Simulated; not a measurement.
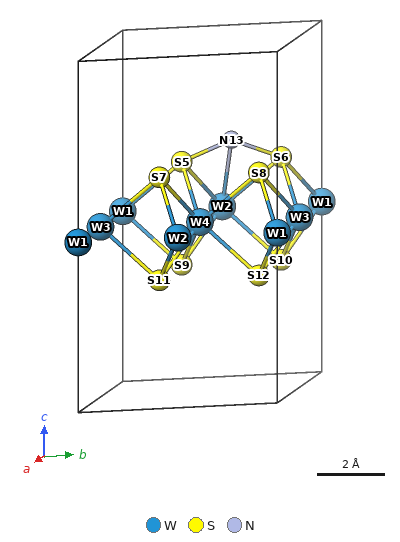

**Figure 1.** The starting structure (ball-and-stick view of the cell of the calculation, with the vacuum cut short, seen slightly off an axis; atoms are numbered from 1 in the order of the input). An atom can appear more than once, as a periodic image. Near neighbours in the periodic cell (some may lie outside the picture): W has 6 S at 2.41 Å; W has 1 N at 2.36 Å and 6 S at 2.41 Å; S has 1 N at 1.69 Å and 3 W at 2.41 Å; S has 3 W at 2.41 Å; N has 2 S at 1.69 Å and 1 W at 2.36 Å.

# W$_{4}$S$_{8}$N: geometry relaxation (part 1 of 3)

- system: W$_{4}$S$_{8}$N (slab, 13 atoms in the cell)
- method: DFT PBE+D3(BJ), scalar-relativistic, plane waves, PAW, PAW set soft_1, spin-polarised

The input holds or restrains some coordinates. Forces given for the steps count only the free coordinates. Figures and captions count atoms from 1; the log counts them from 0 in places.

Log
```
Engine: dft, aarch64-unknown-linux-gnu
Pseudopotentials: kind: paw
Pseudopotential: W, paw, valence charge 14, recommended cutoff 420 eV (normal), [file]
Pseudopotential: S, paw, valence charge 6, recommended cutoff 420 eV (normal), [file]
Pseudopotential: N, paw, valence charge 5, recommended cutoff 420 eV (normal), [file]
Functional definition: PBE
  parameter kappa = 0.804
  parameter beta = 0.06672455060314922
  exchange = pbe_x(kappa = kappa, mu = beta*pi^2/3)
  correlation = pbe_c(beta = beta)
Crystal: 13 atoms, lattice volume = 645.024 Å³
Basis set: ecut = 420 eV, 12639 PW (Γ), exchange–correlation on 90×90×250 points (8 copies of the dense FFT grid, shifted against one another)
Bands: 69, of which v1, the nominal top of the filled ones, is band 55 counted from 1 (54 counted from 0)
Symmetry: 2 space group operations
k-points: 13 of 36 (time reversal used)
Non-local potential: W, projectors of the file, l = 0: 3, l = 1: 2, l = 2: 2, l = 3: 1
Non-local potential: S, projectors of the file, l = 0: 2, l = 1: 2, l = 2: 1
Non-local potential: N, projectors of the file, l = 0: 2, l = 1: 2, l = 2: 1
PAW form: soft (Blöchl's): semilocal exchange-correlation on the pseudo side does not see the compensation charge
PAW one-centre angular grid: W, 590 points (default); XC on 64 Gauss nodes
PAW one-centre angular grid: S, 110 points (default); XC on 64 Gauss nodes
PAW one-centre angular grid: N, 110 points (default); XC on 64 Gauss nodes
Initial density: superposition of atomic densities (neutral atoms: chi_scale 0, normalization atom)
Starting moments: Σ|m| = 3 μB on 1 of 13 sites
Initial wavefunctions: pseudopotential atomic-orbital guess
Functional: x = pbe(κ = 0.804, μ = 0.2195149727645171), c = pbe(β = 0.06672455060314922)
SCF iter   1: F=—  HF=-49149.295534 eV  |F-HF|=—  |Δ(HF+E_count)|=         —  Δρ=2.27e-2 (↑1.88e-2 ↓2.27e-2)  dr2=5.82e0  dr2_m=1.46e0  M=1.745 μB ∫|m|=1.824 μB  β_m=0.72  ethr=3.10e-3  p=0.000 e·Å  D=1.75e-7 V/Å  ΔV_dip=-0.00 eV  dr2_dipole=1.00e-1  V_vac-E_F(+/−)=5.30/5.30 eV  ⟨swp⟩=12.5  Hψ=10699  notcnv=0
Mixer restart at iter 1: flushing history
efield: sawtooth ramp at fractional position 0.7951 (placed from the atoms, in the widest stretch of the axis that holds none; the zero of the levels goes with the place), width 0.0400; the density the first Hamiltonian is built on has a dipole p = 0.000 e·Å; the dipole correction subtracts the counter field D = 1.75e-7 V/Å, which shifts the + side's vacuum level by -0.00 eV against the − side's; the planar-averaged density in the ramp window peaks in size at 3.0e-7 e/Å³
preconditioner: auto → LDOS  [metal: Δε(μ)=0.017 eV  Ē_g=8.895 eV  σ=0.050 eV  W_gap=0.19  n_scr=84 (ndim 8)  ℏωp=12.7 eV  f_vac=0.628  D(μ)=7.12/eV (n_scr^D=38)]
spin=Collinear: LDOS preconditioning applied to the charge; magnetization (m = ρ↑ − ρ↓) channel mixes plain (no charge-response kernel on spin).
SCF iter   2: F=—  HF=-49150.165048 eV  |F-HF|=—  |Δ(HF+E_count)|=   8.70e-1  Δρ=1.49e-2 (↑1.28e-2 ↓1.49e-2)  dr2=1.97e0  dr2_m=6.42e-1  M=0.934 μB ∫|m|=1.137 μB  β_m=0.53  ethr=3.10e-3  p=-0.043 e·Å  D=-1.20e-2 V/Å  ΔV_dip=0.22 eV  dr2_dipole=4.14e-2  V_vac-E_F(+/−)=5.05/4.83 eV  ⟨swp⟩=2.5  Hψ=3127  notcnv=0  defer=188
density mixer auto → msr1: a metal under ldos (density of states about μ 0.60 of a free-electron gas's, 84 screened modes)
SCF iter   3: F=—  HF=-49151.928599 eV  |F-HF|=—  |Δ(HF+E_count)|=    1.76e0  Δρ=5.43e-3 (↑5.43e-3 ↓3.86e-3)  dr2=4.00e-1  dr2_m=3.53e-2  M=0.197 μB ∫|m|=0.387 μB  β_m=0.58  ethr=1.81e-3  p=-0.047 e·Å  D=-1.31e-2 V/Å  ΔV_dip=0.24 eV  dr2_dipole=4.51e-3  V_vac-E_F(+/−)=4.69/4.44 eV  ⟨swp⟩=3.5  Hψ=3521  notcnv=0  defer=188
SCF iter   4: F=—  HF=-49152.000229 eV  |F-HF|=—  |Δ(HF+E_count)|=   7.16e-2  Δρ=3.01e-3 (↑3.01e-3 ↓2.15e-3)  dr2=9.92e-2  dr2_m=1.57e-2  M=0.110 μB ∫|m|=0.246 μB  β_m=0.79  ethr=3.67e-4  p=-0.051 e·Å  D=-1.42e-2 V/Å  ΔV_dip=0.27 eV  dr2_dipole=2.24e-3  V_vac-E_F(+/−)=4.67/4.40 eV  ⟨swp⟩=2.5  Hψ=2618  notcnv=0  defer=185
SCF iter   5: F=—  HF=-49152.045583 eV  |F-HF|=—  |Δ(HF+E_count)|=         —  Δρ=8.78e-4 (↑6.39e-4 ↓8.78e-4)  dr2=2.17e-2  dr2_m=1.14e-3  M=0.018 μB ∫|m|=0.052 μB  β_m=0.79  ethr=9.10e-5  p=-0.026 e·Å  D=-7.37e-3 V/Å  ΔV_dip=0.14 eV  dr2_dipole=1.84e-3  V_vac-E_F(+/−)=4.58/4.45 eV  ⟨swp⟩=2.8  Hψ=3499  notcnv=0  defer=184
SCF iter   6: F=—  HF=-49152.052308 eV  |F-HF|=—  |Δ(HF+E_count)|=   6.73e-3  Δρ=6.82e-4 (↑6.62e-4 ↓6.82e-4)  dr2=4.77e-2  dr2_m=2.47e-4  M=0.009 μB ∫|m|=0.025 μB  β_m=0.40  ethr=1.99e-5  p=-0.048 e·Å  D=-1.36e-2 V/Å  ΔV_dip=0.25 eV  dr2_dipole=5.43e-3  V_vac-E_F(+/−)=4.56/4.30 eV  ⟨swp⟩=3.0  Hψ=3789  notcnv=0  defer=184
SCF iter   7: F=—  HF=-49152.044812 eV  |F-HF|=—  |Δ(HF+E_count)|=   7.50e-3  Δρ=3.40e-4 (↑2.55e-4 ↓3.40e-4)  dr2=3.90e-3  dr2_m=2.28e-4  M=0.009 μB ∫|m|=0.025 μB  β_m=0.59  ethr=1.99e-5  p=-0.035 e·Å  D=-9.72e-3 V/Å  ΔV_dip=0.18 eV  dr2_dipole=2.13e-4  V_vac-E_F(+/−)=4.56/4.38 eV  ⟨swp⟩=2.0  Hψ=2383  notcnv=0  defer=184
SCF iter   8: F=—  HF=-49152.044489 eV  |F-HF|=—  |Δ(HF+E_count)|=   3.22e-4  Δρ=1.65e-4 (↑1.03e-4 ↓1.65e-4)  dr2=3.82e-4  dr2_m=7.20e-5  M=0.005 μB ∫|m|=0.015 μB  β_m=0.55  ethr=3.58e-6  p=-0.030 e·Å  D=-8.38e-3 V/Å  ΔV_dip=0.16 eV  dr2_dipole=1.06e-6  V_vac-E_F(+/−)=4.55/4.40 eV  ⟨swp⟩=2.1  Hψ=2666  notcnv=0  defer=184
SCF iter   9: F=—  HF=-49152.044458 eV  |F-HF|=—  |Δ(HF+E_count)|=   3.15e-5  Δρ=5.27e-5 (↑5.27e-5 ↓5.05e-5)  dr2=2.99e-5  dr2_m=8.26e-6  M=0.002 μB ∫|m|=0.007 μB  β_m=0.61  ethr=3.50e-7  p=-0.029 e·Å  D=-8.16e-3 V/Å  ΔV_dip=0.15 eV  dr2_dipole=2.60e-7  V_vac-E_F(+/−)=4.55/4.40 eV  ⟨swp⟩=3.7  Hψ=3914  notcnv=0  defer=184
SCF iter  10: F=—  HF=-49152.044489 eV  |F-HF|=—  |Δ(HF+E_count)|=   3.10e-5  Δρ=2.60e-5 (↑1.85e-5 ↓2.60e-5)  dr2=1.20e-5  dr2_m=9.83e-7  M=0.001 μB ∫|m|=0.002 μB  β_m=0.56  ethr=2.75e-8  p=-0.029 e·Å  D=-8.16e-3 V/Å  ΔV_dip=0.15 eV  dr2_dipole=6.06e-8  V_vac-E_F(+/−)=4.55/4.40 eV  ⟨swp⟩=2.1  Hψ=2883  notcnv=0  defer=184
SCF iter  11: F=—  HF=-49152.044497 eV  |F-HF|=—  |Δ(HF+E_count)|=   8.37e-6  Δρ=9.24e-6 (↑8.54e-6 ↓9.24e-6)  dr2=1.23e-6  dr2_m=2.64e-7  M=0.000 μB ∫|m|=0.002 μB  β_m=0.55  ethr=1.10e-8  p=-0.029 e·Å  D=-8.19e-3 V/Å  ΔV_dip=0.15 eV  dr2_dipole=2.68e-8  V_vac-E_F(+/−)=4.55/4.40 eV  ⟨swp⟩=2.1  Hψ=2669  notcnv=0  defer=184
SCF iter  12: F=—  HF=-49152.044500 eV  |F-HF|=—  |Δ(HF+E_count)|=   2.65e-6  Δρ=4.10e-6 (↑3.57e-6 ↓4.10e-6)  dr2=6.75e-8  dr2_m=6.72e-8  M=0.000 μB ∫|m|=0.001 μB  β_m=0.61  ethr=1.13e-9  p=-0.029 e·Å  D=-8.19e-3 V/Å  ΔV_dip=0.15 eV  dr2_dipole=6.99e-11  V_vac-E_F(+/−)=4.55/4.40 eV  ⟨swp⟩=3.2  Hψ=3241  notcnv=0  defer=184
SCF iter  13: F=-49152.044500 eV  HF=-49152.044500 eV  |F-HF|=5.83e-8  |Δ(HF+E_count)|=   4.37e-7  Δρ=2.03e-6 (↑2.03e-6 ↓1.64e-6)  dr2=2.12e-8  dr2_m=1.63e-8  M=0.000 μB ∫|m|=0.000 μB  ethr=6.19e-11  p=-0.029 e·Å  D=-8.19e-3 V/Å  ΔV_dip=0.15 eV  dr2_dipole=3.10e-10  V_vac-E_F(+/−)=4.55/4.40 eV  ⟨swp⟩=12.4  Hψ=8501  notcnv=0
WARN: the starting moments were not kept: the SCF closed with an absolute magnetisation of 4.3e-4 μB, where they sum to 3 μB in size (1 site). That is at most 0.1 of that sum. Measured as dr2_m measures the in/out step, that magnetisation stands 7.7e-9 eV from none, at or under the dr2_threshold of 1.6e-5 eV: it is no larger than a step whose dr2_m would equal this threshold. The system may hold no moment; this SCF shows only that its start led to no more than that. To try another start: raise the starting moments (crystal.atoms[].spin, magnetization.per_species, magnetization.initial_magnetization, or on a non-collinear deck that types none of these the spinor_matrix: blocks that start its atoms; where the total moment is fixed, keep their sum and leave initial_magnetization as it is; typed ones take the place of any that the run laid by itself, positive ones on a crystal's lanthanoids without a Hubbard term where scf.initial_density.shell_occupations: [] is typed) or, if the notice of its spin-set hold's release reads "site moments contracting" or "site moments show no strong build", lengthen the hold (scf.mixing.spin_hold: { on: { confirm: 4 } }). Each may lead to a state that holds a moment. A second SCF, from the converged charge density, with the starting moments and any scf.initial_density.shell_occupations laid on it anew, would have followed, and was not run: the deck does not ask for one (magnetization.retry_lost_moments is false, the default). To let it run, set magnetization.retry_lost_moments: true and run the deck again, where that key's refused combinations let it; where memory then withholds it, that run's warning says so.
SCF 1 converged in 13 iterations: F = -49152.044500 eV  dr2 = 2.12e-8
  greatest PAW one-centre occupation: 0.999 electrons in one spin orbital (limit 2), on the W atom at site 3 (counted from 0), in its partial waves of l = 0
relax step   1: F+E_penalty+E_count = -49152.04450043 eV  Δ(F+E_penalty+E_count) = +0.000e0 eV  max|allowed force component| = 1.956e0 eV/Å  Δτ_max = 0.0000 Å  (13 SCF iters, dr2 threshold 1.56e-5 eV, accepted)
Initial density: handed on by an earlier stage of this run
Starting moments: Σ|m| = 3 μB on 1 of 13 sites; this step starts from the density that it was given
Initial wavefunctions: those handed on with the density
iter 1 solved again at ethr=3.30e-5 eV; its pass at ethr=3.10e-3 eV (dr2=3.59e-2 eV) is discarded
```

Cost: a run of the PBE+D3(BJ) relaxation behind this (13 atoms in its input) needed 1.9 min (wall time) on 4 threads of Intel Xeon Platinum 8488C (Sapphire Rapids), with a peak memory of 1.9 GiB. Launch command: `dft run input.yaml --threads 4 --pin off --max-ram 12288MiB --backend cpu --events-out ev --progress --plain --runs-dir out`. The host was shared, so the time is rough. The program was a development build.
